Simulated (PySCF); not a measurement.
# wB97X-V/STO-6G run of CSe (SMILES [C][Se])

What is the vertical ionisation energy of CSe at wB97X-V/STO-6G? 

The results are computed with PySCF 2.14.0.

### 1 The molecule

CSe: 2 atoms, total charge 0, spin state singlet. As SMILES, `[C][Se]`. The shape comes from GFN2-xTB, which is rough for such elements, and wasn't checked as a minimum.

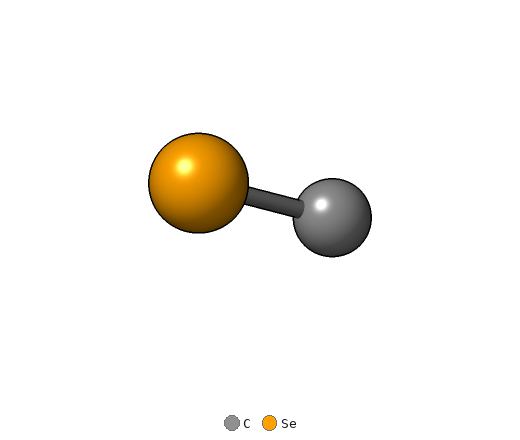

The structure, seen from a chosen angle (carbon grey, selenium orange).

### 2 A single-point energy at wB97X-V/STO-6G

mol.xyz

```xyz
2

C      0.000000     0.000000     0.000000
Se     0.000000     0.000000     1.654260
```

input.py

```python
# CSe
from pyscf import gto, dft

molecule = gto.M(
    atom='mol.xyz',
    basis='sto-6g',
    spin=0,
    verbose=3,
    max_memory=1860,
)

calc0 = dft.RKS(molecule)
calc0.xc = 'wb97x-v'
calc0.grids.level = 5
calc0.nlcgrids.level = 1
calc0.conv_tol = 1e-10
calc0.kernel()
if not calc0.converged:
    calc0 = calc0.newton().run(calc0.mo_coeff, calc0.mo_occ)

e_tot = calc0.e_tot
print('E = %.10f Eh' % e_tot)
```

Launch:

```sh
OMP_NUM_THREADS=1 python input.py
```

Log:

```text
converged SCF energy = -2426.7878551462
E = -2426.7878551462 Eh
```

Run time: 15 s. Hardware: 1 thread of AMD EPYC 7R43 (Zen 3), shared host; peak memory 0.19 GiB.

### 3 The doublet cation

input.py

```python
from pyscf import gto, dft

mol = gto.M(
    atom='''
C      0.000000     0.000000     0.000000
Se     0.000000     0.000000     1.654260
''',
    spin=1,
    max_memory=1860,
    verbose=3,
    basis='sto-6g',
    charge=1,
)

mf = dft.UKS(mol, xc='wb97x-v')
mf.conv_tol = 1e-10
mf.grids.level = 5
mf.nlcgrids.level = 1
mf.kernel()
if not mf.converged:
    mf = mf.newton().run(mf.mo_coeff, mf.mo_occ)

e_tot = mf.e_tot
print(f'total energy: {e_tot:.8f} hartree')
```

Launch:

```sh
OMP_NUM_THREADS=1 python input.py
```

Log:

```text
converged SCF energy = -2426.45621769741  <S^2> = 0.90591033  2S+1 = 2.1502654
total energy: -2426.45621770 hartree
```

Wall time 21 s (1 thread of AMD EPYC 7R43 (Zen 3), shared host); peak memory 0.19 GiB.

### 4 Results

At wB97X-V/STO-6G:

```
                                          quantity           value
                         singlet CSe: total energy  -2426.78786 Eh
                        singlet CSe: dipole moment          0.80 D
                          singlet CSe: HOMO energy        -8.16 eV
                          singlet CSe: LUMO energy         3.36 eV
                        singlet CSe: HOMO–LUMO gap        11.52 eV
                      doublet cation: total energy  -2426.45622 Eh
doublet cation: HOMO energy (highest over α and β)       -18.92 eV
 doublet cation: LUMO energy (lowest over α and β)        -9.69 eV
                              doublet cation: ⟨S²⟩           0.906
vertical ionisation energy (to the doublet cation)        9.024 eV
```

What this shows: The vertical ionisation energy comes to 9.02 eV (208 kcal/mol). −ε(HOMO) before ionisation, 8.16 eV, is 0.87 eV below this ionisation energy. ⟨S²⟩ (doublet cation) is 0.91 where a pure doublet has 0.75: the reference is spin-contaminated.
